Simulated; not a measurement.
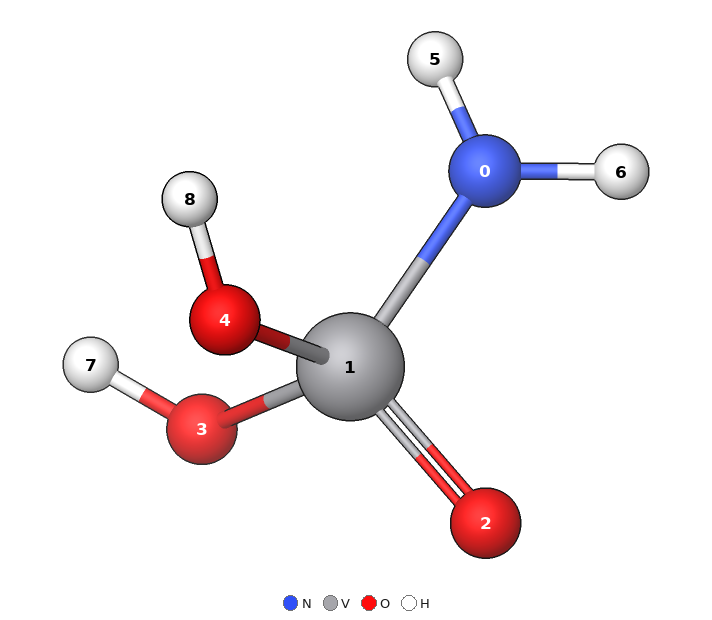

The structure as it stands in the input. Atoms are numbered from 0, in the order of the input.

Input:

```yaml
crystal:
  periodic: [false, false, false]
  atoms:
    - {symbol: N, position_ang: [-0.619276, -0.376135, -1.211204]}
    - {symbol: V, position_ang: [0.535302, 0.259418, 0.045995]}
    - {symbol: O, position_ang: [1.705648, 0.928259, -0.727543]}
    - {symbol: O, position_ang: [1.171636, -1.065017, 1.047917]}
    - {symbol: O, position_ang: [-0.279238, 1.463340, 1.071719]}
    - {symbol: H, position_ang: [-1.350330, -1.048439, -1.026685]}
    - {symbol: H, position_ang: [-0.488262, -0.234663, -2.201485]}
    - {symbol: H, position_ang: [0.641291, -1.416711, 1.768411]}
    - {symbol: H, position_ang: [-1.228271, 1.443746, 1.215676]}
basis:
  gaussian: {orbitals: "6-31G*"}
hamiltonian: {xc: {name: BLYP}}
md: {timestep: 0.5 fs, n_steps: 50, ensemble: nvt_langevin, temperature: 700, initial_velocities: maxwell_boltzmann, friction: 0.01, seed: 348}
```

It was started with:

```sh
dft run in.yaml --threads 4 --pin off --events-out ev --progress --plain --max-ram 10444MiB
```

Output (its end):

```
mean field -33385.67683266 eV, -1226.9009939757 hartree, gradient 7.7e-6 eV, S^2 0.000000; 0 other end points of the search recorded, 0 dependent functions left out
the calculation of the forces begins
reference -33385.67725667 eV, -1226.9010095578 hartree; 29, 29 occupied and 75, 75 virtual orbitals, 1199 factors
1199 factors; their error is unknown
mean field -33385.67683266 eV, -1226.9009939757 hartree, gradient 1.1e-5 eV, S^2 0.000000; 1 other end points of the search recorded, 0 dependent functions left out
the calculation of the forces begins
reference -33385.67725667 eV, -1226.9010095578 hartree; 29, 29 occupied and 75, 75 virtual orbitals, 1199 factors
md step    50: t =    25.00 fs  T =   448.2 K  F+E_penalty+E_count = -33385.67683266 eV  E_kin = 0.521456 eV  (27 SCF iters)
Total energy: -33385.67725667 eV, -1226.9010095578 hartree
Atom 0 at    -0.939161    -0.324037    -1.197439 Å, force     1.976253     0.664632     0.723506 eV/Å
Atom 1 at     0.512880     0.138990     0.035042 Å, force     0.127838     1.401704     0.126816 eV/Å
Atom 2 at     1.710499     0.950764    -0.633589 Å, force    -0.511433    -1.081928    -0.413126 eV/Å
Atom 3 at     1.285933    -1.135822     1.152656 Å, force    -1.353387     0.325813     0.048584 eV/Å
Atom 4 at    -0.106453     1.594807     0.995780 Å, force    -1.580285    -1.484849     0.613230 eV/Å
Atom 5 at    -1.814007    -0.686864    -0.830194 Å, force    -0.431105    -0.146307    -0.279956 eV/Å
Atom 6 at    -1.002947     0.113758    -2.134091 Å, force    -0.240308    -0.372793     0.492143 eV/Å
Atom 7 at     0.657474    -1.475588     1.863301 Å, force     0.642716     0.201809    -0.719897 eV/Å
Atom 8 at    -1.020759     1.359758     1.404549 Å, force     1.369711     0.491919    -0.591302 eV/Å
Dipole moment:    -1.020865    -0.378649     0.166891 e Å
```

Self-consistency was reached.

Time and hardware: a run of the calculation behind this (9 atoms in its input) needed 1.7 min (wall time) on 4 threads of Intel Xeon Platinum 8259CL. The host was shared with other jobs. The program was a development build.
